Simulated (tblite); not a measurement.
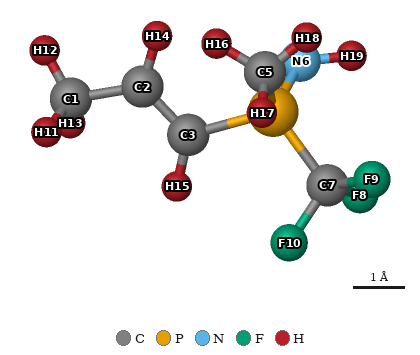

The starting structure (ball-and-stick view, seen at a tilt; atoms are numbered from 1 in the order of the input).

**Run report: C₅H₉F₃NP, geometry relaxation (part 1 of 3)**

- system: C₅H₉F₃NP
- method: GFN2-xTB geometry optimisation, gas phase (tblite 0.8.0)

It belongs to a series of runs on one base structure; here: phosphine turned into its imine (P=NH).

## The program's output
```
step      E/eV     max force
  0    -948.90699    4.522
  1    -949.26946    2.438
  2    -949.37618    1.252
  3    -949.45699    0.713
  4    -949.50661    0.251
  5    -949.51227    0.220
  6    -949.52635    0.251
  7    -949.53514    0.301
  8    -949.54967    0.285
  9    -949.56087    0.286
 10    -949.57473    0.284
 11    -949.58761    0.245
 12    -949.59895    0.275
 13    -949.60766    0.241
 14    -949.61509    0.229
 15    -949.62148    0.179
 16    -949.62710    0.173
 17    -949.63276    0.196
 18    -949.63905    0.198
 19    -949.64568    0.230
 20    -949.65120    0.173
 21    -949.65534    0.135
 22    -949.65864    0.236
 23    -949.66268    0.223
 24    -949.66675    0.193
 25    -949.67125    0.130
 26    -949.67285    0.125
 27    -949.67558    0.119
 28    -949.67716    0.107
 29    -949.67850    0.088
 30    -949.67959    0.107
 31    -949.68084    0.105
 32    -949.68223    0.105
 33    -949.68403    0.120
 34    -949.68652    0.149
 35    -949.69002    0.162
 36    -949.69431    0.160
 37    -949.69857    0.171
 38    -949.70206    0.210
 39    -949.70501    0.213
 40    -949.70800    0.176
 41    -949.71110    0.130
 42    -949.71414    0.128
 43    -949.71704    0.136
 44    -949.71785    0.217
 45    -949.72165    0.139
 46    -949.72372    0.105
 47    -949.72847    0.119
 48    -949.72980    0.107
 49    -949.73306    0.101
 50    -949.73450    0.123
 51    -949.73638    0.104
 52    -949.73845    0.087
 53    -949.74013    0.094
 54    -949.74160    0.096
 55    -949.74347    0.096
 56    -949.74484    0.087
 57    -949.74578    0.105
 58    -949.74681    0.075
 59    -949.74871    0.093
 60    -949.75162    0.124
 61    -949.75473    0.133
 62    -949.75626    0.134
 63    -949.75770    0.108
 64    -949.75911    0.077
 65    -949.76027    0.088
 66    -949.76235    0.097
 67    -949.76387    0.145
 68    -949.76516    0.092
 69    -949.76642    0.073
 70    -949.76801    0.072
 71    -949.76895    0.074
 72    -949.76981    0.069
 73    -949.77054    0.059
 74    -949.77150    0.064
 75    -949.77272    0.087
 76    -949.77426    0.107
 77    -949.77604    0.091
 78    -949.77815    0.104
 79    -949.78068    0.128
 80    -949.78355    0.178
 81    -949.78629    0.196
 82    -949.78872    0.153
 83    -949.79114    0.134
 84    -949.79415    0.189
 85    -949.79757    0.216
 86    -949.80160    0.210
 87    -949.80540    0.150
 88    -949.80957    0.155
 89    -949.81278    0.150
 90    -949.81609    0.168
 91    -949.81797    0.116
 92    -949.81940    0.106
 93    -949.82001    0.182
 94    -949.82238    0.096
 95    -949.82497    0.086
 96    -949.82826    0.094
 97    -949.83059    0.108
 98    -949.83226    0.117
 99    -949.83422    0.088
100    -949.83636    0.088
101    -949.83843    0.158
102    -949.84050    0.117
103    -949.84214    0.097
104    -949.84352    0.098
105    -949.84473    0.071
106    -949.84606    0.080
107    -949.84724    0.072
108    -949.84825    0.074
109    -949.84927    0.065
110    -949.85017    0.096
111    -949.85096    0.124
112    -949.85221    0.110
113    -949.85390    0.123
114    -949.85583    0.078
115    -949.85795    0.080
116    -949.85996    0.073
117    -949.86113    0.068
118    -949.86177    0.064
119    -949.86229    0.102
120    -949.86289    0.065
121    -949.86357    0.063
122    -949.86478    0.070
123    -949.86584    0.083
124    -949.86720    0.089
125    -949.86840    0.075
126    -949.86954    0.067
127    -949.87049    0.079
128    -949.87113    0.072
129    -949.87165    0.065
130    -949.87218    0.052
131    -949.87303    0.047
132    -949.87346    0.046
133    -949.87372    0.042
134    -949.87388    0.040
135    -949.87412    0.045
136    -949.87447    0.034
137    -949.87479    0.035
138    -949.87499    0.039
139    -949.87513    0.032
140    -949.87527    0.020
141    -949.87533    0.015
142    -949.87539    0.019
143    -949.87544    0.019
144    -949.87549    0.019
145    -949.87557    0.018
146    -949.87568    0.020
147    -949.87580    0.024
148    -949.87592    0.028
149    -949.87604    0.040
150    -949.87622    0.049
151    -949.87656    0.054
152    -949.87725    0.064
153    -949.87839    0.086
154    -949.87990    0.107
155    -949.88231    0.123
156    -949.87794    0.416
157    -949.88507    0.096
158    -949.88497    0.194
159    -949.88742    0.076
160    -949.88872    0.133
161    -949.89018    0.146
162    -949.89119    0.100
163    -949.89196    0.091
164    -949.89282    0.090
165    -949.89395    0.060
166    -949.89507    0.104
167    -949.89769    0.119
168    -949.89938    0.234
169    -949.90187    0.183
170    -949.90576    0.143
171    -949.90929    0.151
172    -949.91147    0.125
173    -949.91308    0.129
174    -949.91454    0.137
175    -949.91582    0.109
176    -949.91664    0.065
177    -949.91718    0.061
178    -949.91779    0.058
179    -949.91839    0.043
180    -949.91895    0.065
181    -949.91952    0.074
182    -949.91997    0.083
183    -949.92039    0.057
184    -949.92089    0.055
185    -949.92159    0.067
186    -949.92219    0.068
187    -949.92273    0.049
188    -949.92326    0.059
189    -949.92394    0.084
190    -949.92489    0.088
191    -949.92571    0.107
192    -949.92676    0.058
193    -949.92731    0.060
194    -949.92796    0.060
195    -949.92841    0.049
196    -949.92870    0.034
197    -949.92883    0.030
198    -949.92894    0.028
199    -949.92901    0.020
200    -949.92909    0.013
201    -949.92912    0.015
202    -949.92920    0.017
203    -949.92927    0.021
204    -949.92936    0.028
205    -949.92947    0.030
206    -949.92958    0.023
207    -949.92967    0.020
208    -949.92973    0.017
209    -949.92979    0.021
210    -949.92985    0.021
211    -949.92991    0.016
212    -949.92995    0.011
213    -949.92998    0.016
214    -949.93002    0.024
215    -949.93008    0.023
216    -949.93015    0.015
217    -949.93022    0.016
218    -949.93031    0.021
219    -949.93041    0.028
220    -949.93050    0.020
221    -949.93055    0.013
222    -949.93057    0.009
```

## Trajectory as extended XYZ (Å, eV, eV/Å), 25 of the 223 frames kept, from step=0 to step=222
```
19
Properties=species:S:1:pos:R:3:forces:R:3 step=0 energy=-948.90699
C     3.0836   -0.3506    0.0748    0.4030   0.0240  -0.2350
C     1.6304   -0.4006    0.3416    0.1760  -0.0650   0.3810
C     0.7428   -0.0510   -0.5622   -0.9980   0.7960  -0.6870
P    -0.9925   -0.1697   -0.0750    0.4960  -4.3110   1.2730
C    -1.1287    0.7511    1.4779    0.2130   1.9140   0.2000
N    -1.3027   -1.7126    0.0903   -0.3010   0.4450  -0.1680
C    -2.0598    0.4973   -1.3687   -0.5900   1.8500  -1.3470
F    -2.4687   -0.4813   -2.2407    0.2010   1.7210   1.1910
F    -3.1202    1.1641   -0.7724    0.7740  -0.9970  -1.1300
F    -1.3758    1.4641   -2.0912   -1.0320  -0.9380   0.1990
H     3.4150    0.7060   -0.0153   -0.0880  -0.7070  -0.0210
H     3.6090   -0.8302    0.8944    0.2650   0.0470  -0.1240
H     3.2796   -0.8888   -0.8695    0.1770   0.3910   0.4390
H     1.2964   -0.7446    1.3137    0.0720  -0.0210  -0.0980
H     1.0130    0.3094   -1.5501   -0.0320  -0.1310   0.1070
H    -0.1845    0.5890    2.0409   -0.6230   0.0640  -0.3890
H    -1.2204    1.8496    1.2527    0.0090  -0.8190   0.4720
H    -1.9678    0.4026    2.0764   -0.0340   0.0440  -0.1450
H    -2.2585   -2.0944   -0.0249    0.9140   0.6930   0.0830
19
Properties=species:S:1:pos:R:3:forces:R:3 step=9 energy=-949.56087
C     3.1246   -0.3599    0.0735   -0.0840  -0.0040   0.0050
C     1.6552   -0.4055    0.3259    0.0190  -0.0630  -0.0080
C     0.7162   -0.0554   -0.5454   -0.0770   0.0050  -0.0950
P    -0.9834   -0.3243   -0.0311   -0.0170   0.1150   0.2040
C    -1.1657    0.7761    1.4585   -0.0600   0.0060  -0.0120
N    -1.2654   -1.8474    0.0818   -0.0670   0.2400  -0.1410
C    -2.0369    0.5825   -1.3705    0.1760  -0.1050   0.1900
F    -2.4712   -0.3776   -2.2016   -0.0580   0.2440  -0.0310
F    -3.1149    1.1723   -0.8292    0.0270  -0.1030  -0.0380
F    -1.4226    1.5109   -2.1129    0.0010  -0.0970   0.0330
H     3.4545    0.6746   -0.0190    0.0310  -0.0150   0.0190
H     3.6720   -0.8351    0.8824    0.0130   0.0250  -0.0290
H     3.3583   -0.8658   -0.8617    0.0250   0.0210   0.0100
H     1.3169   -0.7658    1.2921    0.1760  -0.0380  -0.0440
H     0.9203    0.3019   -1.5437    0.0710  -0.0150  -0.0190
H    -0.2577    0.6256    2.0428   -0.0570  -0.0760   0.0370
H    -1.2475    1.8369    1.2430   -0.0510   0.0300  -0.2010
H    -2.0183    0.4630    2.0567   -0.0850  -0.0460  -0.0460
H    -2.2441   -2.0978    0.0508    0.0160  -0.1250   0.1660
19
Properties=species:S:1:pos:R:3:forces:R:3 step=18 energy=-949.63905
C     3.1606   -0.3618    0.0425   -0.0890   0.0180   0.0150
C     1.6904   -0.4359    0.2929   -0.0720  -0.0430   0.0130
C     0.7142   -0.0801   -0.5384    0.0010  -0.1140  -0.0330
P    -0.9947   -0.3474   -0.0154    0.1470  -0.0470   0.0920
C    -1.2437    0.7828    1.4381    0.0020  -0.0910  -0.1230
N    -1.2814   -1.8709    0.0137    0.0070   0.1320   0.0830
C    -2.0120    0.6122   -1.3446    0.0930  -0.1420   0.1010
F    -2.4724   -0.2839   -2.2254    0.0140   0.0970  -0.0740
F    -3.0901    1.1864   -0.7795    0.0790   0.0630  -0.0960
F    -1.3626    1.5568   -2.0406   -0.1290  -0.0190   0.0890
H     3.4820    0.6766   -0.0157    0.0000   0.0420  -0.0470
H     3.6977   -0.8368    0.8588    0.0460  -0.0180  -0.0560
H     3.4301   -0.8486   -0.8922   -0.0420   0.0280  -0.0210
H     1.4150   -0.8263    1.2647   -0.0860   0.0040   0.0130
H     0.8967    0.2848   -1.5407    0.0320   0.0340   0.0440
H    -0.3851    0.6447    2.0925    0.0210   0.0060   0.0140
H    -1.3027    1.8219    1.1227    0.0170   0.0070   0.0210
H    -2.1409    0.5105    1.9887   -0.1050  -0.0190  -0.0660
H    -2.2110   -2.1759    0.2702    0.0670   0.0630   0.0310
19
Properties=species:S:1:pos:R:3:forces:R:3 step=28 energy=-949.67716
C     3.1522   -0.3580    0.0187   -0.0350   0.0000  -0.0140
C     1.6910   -0.4744    0.2965   -0.0250   0.0120  -0.0270
C     0.7265   -0.1205   -0.5482    0.0150   0.0510   0.0400
P    -0.9718   -0.3705   -0.0111    0.0770  -0.0180   0.0530
C    -1.2826    0.7756    1.4013   -0.0030   0.0200  -0.0110
N    -1.2559   -1.8897    0.0831   -0.0970   0.0040   0.0440
C    -1.9769    0.6122   -1.3273    0.0020  -0.0350  -0.0240
F    -2.4383   -0.2053   -2.2771    0.0460  -0.0200  -0.0470
F    -3.0543    1.1812   -0.7548   -0.0120   0.0030  -0.0390
F    -1.3036    1.5942   -1.9440   -0.0190   0.0250   0.0040
H     3.4427    0.6912   -0.0373   -0.0100  -0.0030   0.0250
H     3.7406   -0.8385    0.7956   -0.0210   0.0000  -0.0280
H     3.3913   -0.8106   -0.9416    0.0090  -0.0070   0.0000
H     1.3972   -0.8773    1.2586    0.0630  -0.0240  -0.0220
H     0.9338    0.2913   -1.5264   -0.0380  -0.0140  -0.0020
H    -0.4924    0.6416    2.1375   -0.0060  -0.0530   0.0150
H    -1.3066    1.8128    1.0770    0.0310   0.0390   0.0130
H    -2.2400    0.5118    1.8481   -0.0350   0.0210   0.0380
H    -2.1628   -2.1577    0.4439    0.0570  -0.0010  -0.0190
19
Properties=species:S:1:pos:R:3:forces:R:3 step=37 energy=-949.69857
C     3.1440   -0.3524   -0.0254   -0.0410  -0.0350  -0.0030
C     1.6927   -0.5004    0.2823   -0.0130  -0.0120  -0.0180
C     0.7062   -0.1165   -0.5226    0.0600  -0.0280   0.0190
P    -0.9863   -0.3670    0.0236    0.1330  -0.0110  -0.0130
C    -1.3216    0.7962    1.4149    0.0510  -0.0130  -0.0940
N    -1.2443   -1.8859    0.1850   -0.1640   0.0400  -0.0300
C    -1.9395    0.5988   -1.3523   -0.0320  -0.0010   0.0390
F    -2.2930   -0.1919   -2.3700    0.0320   0.0010   0.0600
F    -3.0710    1.1107   -0.8338   -0.0890  -0.0720  -0.0390
F    -1.2717    1.6371   -1.8779    0.0490  -0.0140   0.0070
H     3.4079    0.7061   -0.0385    0.0580  -0.0730   0.0020
H     3.7459   -0.8635    0.7205    0.0420   0.0560  -0.0230
H     3.3717   -0.7682   -1.0049    0.0050   0.0500  -0.0210
H     1.4482   -0.9521    1.2363   -0.0700   0.0420  -0.0400
H     0.8903    0.3115   -1.5004   -0.0070   0.0340   0.0770
H    -0.5889    0.5636    2.1876   -0.0770  -0.0060   0.0480
H    -1.2266    1.8402    1.1232   -0.0290  -0.0280  -0.0010
H    -2.3283    0.5928    1.7821    0.0420   0.0800   0.0500
H    -2.1455   -2.1499    0.5627    0.0480  -0.0100  -0.0210
19
Properties=species:S:1:pos:R:3:forces:R:3 step=46 energy=-949.72372
C     3.1428   -0.3560   -0.0818   -0.0520   0.0100   0.0270
C     1.7010   -0.5379    0.2629   -0.0270   0.0420  -0.0070
C     0.6932   -0.1172   -0.4957    0.0000   0.0070   0.0410
P    -1.0008   -0.3672    0.0655    0.0840  -0.0030  -0.0220
C    -1.3510    0.8244    1.4322    0.0280  -0.0350  -0.0850
N    -1.2853   -1.8789    0.2436    0.0590   0.0590  -0.0480
C    -1.9049    0.5693   -1.3582   -0.0330   0.0040   0.0710
F    -2.0740   -0.2010   -2.4360    0.0420  -0.0270   0.0280
F    -3.1248    0.9800   -0.9715   -0.0530  -0.0570   0.0310
F    -1.2515    1.6700   -1.7621    0.0140   0.0600  -0.0350
H     3.4022    0.7025   -0.0413   -0.0100  -0.0060   0.0180
H     3.7825   -0.8893    0.6154   -0.0050  -0.0330  -0.0460
H     3.3462   -0.6968   -1.0962   -0.0260  -0.0210   0.0510
H     1.4641   -1.0272    1.2004    0.0630  -0.0160  -0.0480
H     0.8641    0.3820   -1.4421   -0.0370  -0.0160   0.0440
H    -0.7457    0.4909    2.2731    0.0580   0.0520   0.0510
H    -1.1190    1.8558    1.1793    0.0510  -0.0280  -0.0370
H    -2.3999    0.7446    1.7094   -0.1010  -0.0100  -0.0250
H    -2.1488   -2.1389    0.6957   -0.0560   0.0170  -0.0090
19
Properties=species:S:1:pos:R:3:forces:R:3 step=56 energy=-949.74484
C     3.1335   -0.3606   -0.1207    0.0110   0.0030   0.0060
C     1.7053   -0.5597    0.2569    0.0570  -0.0060   0.0210
C     0.6813   -0.0981   -0.4511    0.0570   0.0110  -0.0130
P    -1.0000   -0.3618    0.1069   -0.0130  -0.0020  -0.0470
C    -1.3567    0.8482    1.4447   -0.0150   0.0210  -0.0080
N    -1.3035   -1.8703    0.2706    0.0130   0.0150   0.0180
C    -1.8788    0.5490   -1.3403   -0.0040  -0.0020   0.0100
F    -1.8406   -0.2261   -2.4294   -0.0170   0.0130  -0.0310
F    -3.1702    0.7974   -1.0699   -0.0290  -0.0480   0.0290
F    -1.3321    1.7284   -1.6837   -0.0110  -0.0100   0.0220
H     3.4051    0.6918   -0.0251   -0.0100  -0.0290   0.0280
H     3.7864   -0.9450    0.5218    0.0230   0.0030  -0.0840
H     3.2925   -0.6394   -1.1618    0.0280  -0.0210   0.0580
H     1.5066   -1.1119    1.1655   -0.0310  -0.0180  -0.0060
H     0.8292    0.4587   -1.3668    0.0180   0.0250  -0.0220
H    -0.8641    0.4875    2.3471    0.0220   0.0250  -0.0070
H    -0.9959    1.8394    1.1869    0.0100   0.0550   0.0200
H    -2.4317    0.8770    1.6149   -0.0680   0.0180   0.0140
H    -2.1761   -2.0952    0.7261   -0.0420  -0.0530  -0.0060
```

The GFN2-xTB geometry optimisation behind this (19 atoms in its input) took 1.5 s (wall time) on one thread of Arm Neoverse V2, with a peak memory of 0.18 GiB. The host was shared, so the time is rough.
